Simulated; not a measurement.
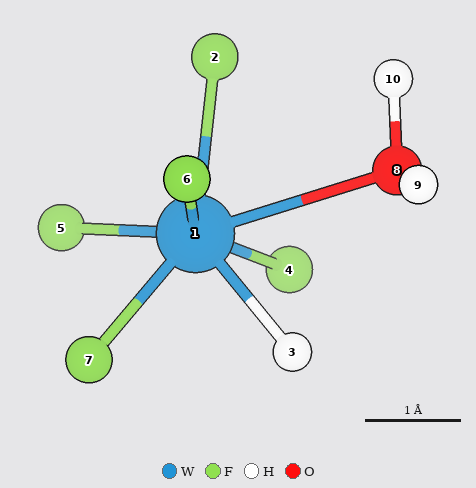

Fig. 1: The input geometry (ball-and-stick view, seen at a tilt; atoms are numbered from 1 in the order of the input). Sticks mark near contacts.

Nudged elastic band of WH3OF5 (part 1 of 2)

System: WH3OF5.
Method: RKS PBE0-D4/def2-SVP.

The run did not end well. It belongs to a series of runs on one base structure; here: band between the two ends.

## Input file
```yaml
crystal:
  periodic: [false, false, false]
  atoms:
    - { symbol: W, position_ang: [-0.091022, 0.126459, 0.02757] }
    - { symbol: F, position_ang: [-0.553848, 0.221303, 1.865936] }
    - { symbol: H, position_ang: [1.211056, 0.655999, -0.90893] }
    - { symbol: F, position_ang: [-0.408915, 1.939906, -0.153061] }
    - { symbol: F, position_ang: [-1.915426, 0.003149, -0.306938] }
    - { symbol: F, position_ang: [0.981949, -1.278646, 0.62813] }
    - { symbol: F, position_ang: [-0.109246, -0.92961, -1.509783] }
    - { symbol: O, position_ang: [1.593999, 1.117807, 1.214941] }
    - { symbol: H, position_ang: [2.430603, 0.634478, 1.161321] }
    - { symbol: H, position_ang: [1.28275, 1.036855, 2.133514] }
basis:
  gaussian: { orbitals: def2-SVP }
hamiltonian:
  xc: pbe0
  dispersion: d4
neb:
  order_check: false
  images: 6
  f_tol: 0.05
  max_iterations: 60
  climbing: false
  final_atoms:
    - { symbol: W, position_ang: [0.17665292, 0.3199341, -0.1438217] }
    - { symbol: F, position_ang: [0.85170678, -0.22953273, 2.17638785] }
    - { symbol: H, position_ang: [1.69278083, -0.40839664, -0.02458756] }
    - { symbol: F, position_ang: [-0.62939313, 1.6049479, -1.22556834] }
    - { symbol: F, position_ang: [-1.11239306, 0.71134841, 1.21188502] }
    - { symbol: F, position_ang: [-0.39520191, -1.41223458, 0.20883396] }
    - { symbol: F, position_ang: [0.49744111, -0.3748127, -1.84157418] }
    - { symbol: O, position_ang: [1.2827471, 1.71392689, 0.39543412] }
    - { symbol: H, position_ang: [2.0754933, 1.60771113, 0.93590229] }
    - { symbol: H, position_ang: [-0.01793394, -0.00519177, 2.45980855] }
  initial_path:
    images:
      - { positions_ang: [[-0.091022, 0.126459, 0.02757], [-0.553848, 0.221303, 1.865936], [1.211056, 0.655999, -0.90893], [-0.408915, 1.939906, -0.153061], [-1.915426, 0.003149, -0.306938], [0.981949, -1.278646, 0.62813], [-0.109246, -0.92961, -1.509783], [1.593999, 1.117807, 1.214941], [2.430603, 0.634478, 1.161321], [1.28275, 1.036855, 2.133514]] }
      - { positions_ang: [[-0.06006151, 0.07292724, 0.03112986], [-0.38761381, 0.20101801, 1.96990911], [1.36072473, 0.47689819, -0.64266278], [-0.31517471, 1.89364823, -0.14843118], [-1.89102784, -0.04282399, -0.20257272], [0.73439312, -1.4561209, 0.51064018], [-0.07563308, -0.73215247, -1.59310318], [1.54125422, 1.25794183, 1.03406186], [2.35487461, 0.80952603, 1.15685518], [1.16016427, 1.04683783, 2.03687366]] }
      - { positions_ang: [[-0.02910102, 0.01939548, 0.03468972], [-0.22137961, 0.18073302, 2.07388223], [1.51039346, 0.29779738, -0.37639556], [-0.22143442, 1.84739046, -0.14380135], [-1.86662969, -0.08879698, -0.09820745], [0.48683725, -1.63359579, 0.39315037], [-0.04202016, -0.53469494, -1.67642336], [1.48850944, 1.39807666, 0.85318271], [2.27914622, 0.98457406, 1.15238936], [1.03757854, 1.05682066, 1.94023332]] }
      - { positions_ang: [[0.00185948, -0.03413628, 0.03824958], [-0.05514542, 0.16044803, 2.17785534], [1.66006219, 0.11869656, -0.11012833], [-0.12769413, 1.80113269, -0.13917153], [-1.84223153, -0.13476997, 0.00615783], [0.23928137, -1.81107069, 0.27566055], [-0.00840724, -0.33723741, -1.75974354], [1.43576466, 1.53821149, 0.67230357], [2.20341783, 1.15962208, 1.14792355], [0.9149928, 1.06680349, 1.84359298]] }
      - { positions_ang: [[0.04009875, -0.00649698, 0.01376505], [0.14564812, 0.09604293, 2.2222056], [1.72888002, -0.03335996, 0.0162063], [-0.15919101, 1.75328154, -0.29238686], [-1.72751254, -0.03359863, 0.22313254], [0.04254553, -1.83015477, 0.21576112], [0.07826235, -0.25798065, -1.80714228], [1.3913001, 1.62337148, 0.55523116], [2.15268787, 1.29865539, 1.11572087], [0.72918081, 0.91793967, 1.89020649]] }
      - { positions_ang: [[0.08561681, 0.10231338, -0.03876386], [0.38100101, -0.01248229, 2.20693302], [1.71684696, -0.15837218, 0.00260835], [-0.31592505, 1.70383699, -0.60344736], [-1.52247271, 0.21471705, 0.5527167], [-0.10337028, -1.69084804, 0.21345207], [0.2179886, -0.29692467, -1.81861958], [1.35511577, 1.65355661, 0.50196548], [2.12695635, 1.40167397, 1.05578134], [0.48014256, 0.61022919, 2.08007384]] }
      - { positions_ang: [[0.13113486, 0.21112374, -0.09129278], [0.61635389, -0.12100751, 2.19166043], [1.70481389, -0.28338441, -0.01098961], [-0.47265909, 1.65439245, -0.91450785], [-1.31743289, 0.46303273, 0.88230086], [-0.24928609, -1.55154131, 0.21114302], [0.35771486, -0.33586869, -1.83009688], [1.31893143, 1.68374175, 0.4486998], [2.10122483, 1.50469255, 0.99584182], [0.23110431, 0.30251871, 2.26994119]] }
      - { positions_ang: [[0.17665292, 0.3199341, -0.1438217], [0.85170678, -0.22953273, 2.17638785], [1.69278083, -0.40839664, -0.02458756], [-0.62939313, 1.6049479, -1.22556834], [-1.11239306, 0.71134841, 1.21188502], [-0.39520191, -1.41223458, 0.20883396], [0.49744111, -0.3748127, -1.84157418], [1.2827471, 1.71392689, 0.39543412], [2.0754933, 1.60771113, 0.93590229], [-0.01793394, -0.00519177, 2.45980855]] }
```

Machine: 4 threads of Arm Neoverse V1, 24 GiB of memory available, shared host.

Launched with:
```bash
dft run input.yaml --threads 4 --pin off --max-ram 5120MiB --backend cpu --events-out ev --progress --plain --runs-dir out
```

## Log
```
Engine: dft, aarch64-unknown-linux-gnu
Functional definition: PBE0
  parameter a = 0.25
  parameter kappa = 0.804
  parameter beta = 0.06672455060314922
  exchange = (1 - a)*pbe_x(kappa = kappa, mu = beta*pi^2/3) + a*exact_x
  correlation = pbe_c(beta = beta)
1360 factors; integrals over basis functions are off by at most 4.4e-4 eV
mean field evaluation 1: about -17471.7446 eV, gradient 8.4e1 eV
mean field evaluation 2: about -17399.8661 eV, gradient 2.2e2 eV
mean field evaluation 4: about -17483.8513 eV, gradient 1.1e1 eV
mean field evaluation 8: about -17484.1783 eV, gradient 3.8e-1 eV
mean field evaluation 16: about -17484.1787 eV, gradient 7.7e-5 eV
mean field -17484.17865252 eV, -642.5317142783 hartree, gradient 7.8e-5 eV, S^2 0.000000; 0 other end points of the search recorded, 0 dependent functions left out
the calculation of the forces begins
reference -17484.17870798 eV, -642.5317163165 hartree; 35, 35 occupied and 96, 96 virtual orbitals, 1360 factors
1361 factors; integrals over basis functions are off by at most 1.1e-3 eV
mean field evaluation 32: about -17483.5450 eV, gradient 4.4e-3 eV
mean field -17483.54496274 eV, -642.5084266081 hartree, gradient 5.6e-5 eV, S^2 0.000000; 0 other end points of the search recorded, 0 dependent functions left out
[... from here on the field's lines of each further geometry are left out, up to the last ...]
NEB iter   1: max|band force component| = 7.621e1 eV/Å  barrier→ = 11.8917 eV  barrier← = 11.2586 eV  Δτ_max = 0.2000 Å  (267 SCF iters)
NEB iter   2: max|band force component| = 1.347e1 eV/Å  barrier→ = 2.5856 eV  barrier← = 1.9525 eV  Δτ_max = 0.2000 Å  (252 SCF iters)
NEB iter   3: max|band force component| = 8.314e0 eV/Å  barrier→ = 1.7748 eV  barrier← = 1.1416 eV  Δτ_max = 0.1934 Å  (239 SCF iters)
NEB iter   4: max|band force component| = 2.981e0 eV/Å  barrier→ = 1.5129 eV  barrier← = 0.8798 eV  Δτ_max = 0.1584 Å  (226 SCF iters)
NEB iter   5: max|band force component| = 9.956e-1 eV/Å  barrier→ = 1.4755 eV  barrier← = 0.8424 eV  Δτ_max = 0.2000 Å  (207 SCF iters)
NEB iter   6: max|band force component| = 8.925e-1 eV/Å  barrier→ = 1.5093 eV  barrier← = 0.8762 eV  Δτ_max = 0.1626 Å  (210 SCF iters)
NEB iter   7: max|band force component| = 8.394e-1 eV/Å  barrier→ = 1.5539 eV  barrier← = 0.9208 eV  Δτ_max = 0.1023 Å  (218 SCF iters)
NEB iter   8: max|band force component| = 6.898e-1 eV/Å  barrier→ = 1.5463 eV  barrier← = 0.9132 eV  Δτ_max = 0.2000 Å  (208 SCF iters)
NEB iter   9: max|band force component| = 1.062e0 eV/Å  barrier→ = 1.4663 eV  barrier← = 0.8332 eV  Δτ_max = 0.0998 Å  (235 SCF iters)
NEB iter  10: max|band force component| = 5.470e-1 eV/Å  barrier→ = 1.3981 eV  barrier← = 0.7650 eV  Δτ_max = 0.1995 Å  (208 SCF iters)
NEB iter  11: max|band force component| = 1.062e0 eV/Å  barrier→ = 1.3338 eV  barrier← = 0.7007 eV  Δτ_max = 0.1003 Å  (222 SCF iters)
NEB iter  12: max|band force component| = 1.364e0 eV/Å  barrier→ = 1.3388 eV  barrier← = 0.7057 eV  Δτ_max = 0.1007 Å  (206 SCF iters)
NEB iter  13: max|band force component| = 1.773e0 eV/Å  barrier→ = 1.3369 eV  barrier← = 0.7038 eV  Δτ_max = 0.1008 Å  (204 SCF iters)
NEB iter  14: max|band force component| = 1.782e0 eV/Å  barrier→ = 1.3334 eV  barrier← = 0.7002 eV  Δτ_max = 0.0999 Å  (213 SCF iters)
NEB iter  15: max|band force component| = 2.194e0 eV/Å  barrier→ = 1.3224 eV  barrier← = 0.6892 eV  Δτ_max = 0.0501 Å  (213 SCF iters)
NEB iter  16: max|band force component| = 1.512e0 eV/Å  barrier→ = 1.3094 eV  barrier← = 0.6763 eV  Δτ_max = 0.1004 Å  (211 SCF iters)
NEB iter  17: max|band force component| = 1.140e0 eV/Å  barrier→ = 1.2544 eV  barrier← = 0.6213 eV  Δτ_max = 0.1008 Å  (211 SCF iters)
NEB iter  18: max|band force component| = 9.693e-1 eV/Å  barrier→ = 1.1812 eV  barrier← = 0.5481 eV  Δτ_max = 0.2000 Å  (207 SCF iters)
NEB iter  19: max|band force component| = 1.130e0 eV/Å  barrier→ = 1.0472 eV  barrier← = 0.4141 eV  Δτ_max = 0.1014 Å  (223 SCF iters)
NEB iter  20: max|band force component| = 8.250e-1 eV/Å  barrier→ = 0.9761 eV  barrier← = 0.3430 eV  Δτ_max = 0.1011 Å  (207 SCF iters)
NEB iter  21: max|band force component| = 5.698e-1 eV/Å  barrier→ = 0.9501 eV  barrier← = 0.3169 eV  Δτ_max = 0.1010 Å  (201 SCF iters)
NEB iter  22: max|band force component| = 2.947e-1 eV/Å  barrier→ = 0.9227 eV  barrier← = 0.2896 eV  Δτ_max = 0.2000 Å  (205 SCF iters)
NEB iter  23: max|band force component| = 7.294e-1 eV/Å  barrier→ = 0.9124 eV  barrier← = 0.2793 eV  Δτ_max = 0.1010 Å  (235 SCF iters)
NEB iter  24: max|band force component| = 6.936e-1 eV/Å  barrier→ = 0.9035 eV  barrier← = 0.2704 eV  Δτ_max = 0.0999 Å  (205 SCF iters)
NEB iter  25: max|band force component| = 6.259e-1 eV/Å  barrier→ = 0.8882 eV  barrier← = 0.2551 eV  Δτ_max = 0.1020 Å  (209 SCF iters)
NEB iter  26: max|band force component| = 9.665e-1 eV/Å  barrier→ = 0.8785 eV  barrier← = 0.2454 eV  Δτ_max = 0.1031 Å  (206 SCF iters)
NEB iter  27: max|band force component| = 1.342e0 eV/Å  barrier→ = 0.9467 eV  barrier← = 0.3135 eV  Δτ_max = 0.0500 Å  (208 SCF iters)
NEB iter  28: max|band force component| = 1.179e0 eV/Å  barrier→ = 1.0624 eV  barrier← = 0.4293 eV  Δτ_max = 0.0501 Å  (211 SCF iters)
NEB iter  29: max|band force component| = 1.188e0 eV/Å  barrier→ = 1.1772 eV  barrier← = 0.5441 eV  Δτ_max = 0.1000 Å  (211 SCF iters)
NEB iter  30: max|band force component| = 1.128e0 eV/Å  barrier→ = 1.4001 eV  barrier← = 0.7670 eV  Δτ_max = 0.2000 Å  (207 SCF iters)
NEB iter  31: max|band force component| = 1.806e0 eV/Å  barrier→ = 1.6831 eV  barrier← = 1.0499 eV  Δτ_max = 0.1002 Å  (227 SCF iters)
NEB iter  32: max|band force component| = 4.064e0 eV/Å  barrier→ = 1.8576 eV  barrier← = 1.2245 eV  Δτ_max = 0.0501 Å  (210 SCF iters)
NEB iter  33: max|band force component| = 3.033e0 eV/Å  barrier→ = 1.7117 eV  barrier← = 1.0786 eV  Δτ_max = 0.1006 Å  (213 SCF iters)
NEB iter  34: max|band force component| = 1.901e0 eV/Å  barrier→ = 1.4292 eV  barrier← = 0.7961 eV  Δτ_max = 0.1967 Å  (207 SCF iters)
NEB iter  35: max|band force component| = 2.156e0 eV/Å  barrier→ = 1.1358 eV  barrier← = 0.5026 eV  Δτ_max = 0.1985 Å  (224 SCF iters)
NEB iter  36: max|band force component| = 8.342e-1 eV/Å  barrier→ = 1.0073 eV  barrier← = 0.3742 eV  Δτ_max = 0.2000 Å  (211 SCF iters)
NEB iter  37: max|band force component| = 7.018e-1 eV/Å  barrier→ = 0.9643 eV  barrier← = 0.3312 eV  Δτ_max = 0.2000 Å  (213 SCF iters)
NEB iter  38: max|band force component| = 1.490e0 eV/Å  barrier→ = 1.0946 eV  barrier← = 0.4615 eV  Δτ_max = 0.1002 Å  (221 SCF iters)
NEB iter  39: max|band force component| = 5.070e-1 eV/Å  barrier→ = 0.9834 eV  barrier← = 0.3503 eV  Δτ_max = 0.1997 Å  (215 SCF iters)
NEB iter  40: max|band force component| = 8.714e-1 eV/Å  barrier→ = 1.0102 eV  barrier← = 0.3771 eV  Δτ_max = 0.1003 Å  (222 SCF iters)
NEB iter  41: max|band force component| = 4.293e-1 eV/Å  barrier→ = 0.9597 eV  barrier← = 0.3266 eV  Δτ_max = 0.2000 Å  (212 SCF iters)
NEB iter  42: max|band force component| = 9.432e-1 eV/Å  barrier→ = 0.9237 eV  barrier← = 0.2906 eV  Δτ_max = 0.1011 Å  (218 SCF iters)
NEB iter  43: max|band force component| = 7.088e-1 eV/Å  barrier→ = 0.9048 eV  barrier← = 0.2717 eV  Δτ_max = 0.0995 Å  (207 SCF iters)
NEB iter  44: max|band force component| = 1.176e0 eV/Å  barrier→ = 0.9650 eV  barrier← = 0.3318 eV  Δτ_max = 0.2000 Å  (208 SCF iters)
NEB iter  45: max|band force component| = 1.328e0 eV/Å  barrier→ = 1.0056 eV  barrier← = 0.3725 eV  Δτ_max = 0.2000 Å  (217 SCF iters)
NEB iter  46: max|band force component| = 2.280e0 eV/Å  barrier→ = 1.2620 eV  barrier← = 0.6289 eV  Δτ_max = 0.1016 Å  (220 SCF iters)
NEB iter  47: max|band force component| = 1.047e0 eV/Å  barrier→ = 1.3320 eV  barrier← = 0.6988 eV  Δτ_max = 0.1013 Å  (209 SCF iters)
NEB iter  48: max|band force component| = 7.484e-1 eV/Å  barrier→ = 1.3604 eV  barrier← = 0.7273 eV  Δτ_max = 0.2000 Å  (208 SCF iters)
NEB iter  49: max|band force component| = 8.429e-1 eV/Å  barrier→ = 1.3412 eV  barrier← = 0.7080 eV  Δτ_max = 0.2000 Å  (235 SCF iters)
NEB iter  50: max|band force component| = 1.580e0 eV/Å  barrier→ = 1.9669 eV  barrier← = 1.3338 eV  Δτ_max = 0.1014 Å  (228 SCF iters)
NEB iter  51: max|band force component| = 1.780e0 eV/Å  barrier→ = 2.2083 eV  barrier← = 1.5752 eV  Δτ_max = 0.0504 Å  (213 SCF iters)
NEB iter  52: max|band force component| = 1.366e0 eV/Å  barrier→ = 2.2905 eV  barrier← = 1.6574 eV  Δτ_max = 0.0502 Å  (211 SCF iters)
NEB iter  53: max|band force component| = 1.357e0 eV/Å  barrier→ = 2.2754 eV  barrier← = 1.6423 eV  Δτ_max = 0.0997 Å  (211 SCF iters)
NEB iter  54: max|band force component| = 1.620e0 eV/Å  barrier→ = 2.1996 eV  barrier← = 1.5664 eV  Δτ_max = 0.2000 Å  (213 SCF iters)
NEB iter  55: max|band force component| = 2.510e0 eV/Å  barrier→ = 1.9102 eV  barrier← = 1.2771 eV  Δτ_max = 0.1001 Å  (229 SCF iters)
NEB iter  56: max|band force component| = 6.129e0 eV/Å  barrier→ = 1.8303 eV  barrier← = 1.1972 eV  Δτ_max = 0.0503 Å  (213 SCF iters)
NEB iter  57: max|band force component| = 4.469e0 eV/Å  barrier→ = 1.6231 eV  barrier← = 0.9900 eV  Δτ_max = 0.1005 Å  (211 SCF iters)
NEB iter  58: max|band force component| = 3.215e0 eV/Å  barrier→ = 1.4198 eV  barrier← = 0.7867 eV  Δτ_max = 0.1996 Å  (206 SCF iters)
NEB iter  59: max|band force component| = 2.012e0 eV/Å  barrier→ = 1.5791 eV  barrier← = 0.9459 eV  Δτ_max = 0.1994 Å  (219 SCF iters)
the calculation of the forces begins
reference -17483.58792087 eV, -642.5100052905 hartree; 35, 35 occupied and 96, 96 virtual orbitals, 1362 factors
these checks for a lower state are left out or cut short: starts, cluster_reference, orbital_swaps, neighbouring_geometries, increment
1357 factors; integrals over basis functions are off by at most 1.0e-3 eV
mean field -17483.41401008 eV, -642.5036141868 hartree, gradient 2.3e-5 eV, S^2 0.000000; 0 other end points of the search recorded, 0 dependent functions left out
the calculation of the forces begins
reference -17483.41406564 eV, -642.5036162284 hartree; 35, 35 occupied and 96, 96 virtual orbitals, 1357 factors
NEB iter  60: max|band force component| = 1.560e0 eV/Å  barrier→ = 2.1722 eV  barrier← = 1.5391 eV  Δτ_max = 0.2000 Å  (222 SCF iters)
```

The PBE0-D4/def2-SVP path search behind this (10 atoms in its input) lasted 17 min of wall time on 4 threads of Arm Neoverse V1. The machine was shared with other jobs. The program was a development build.
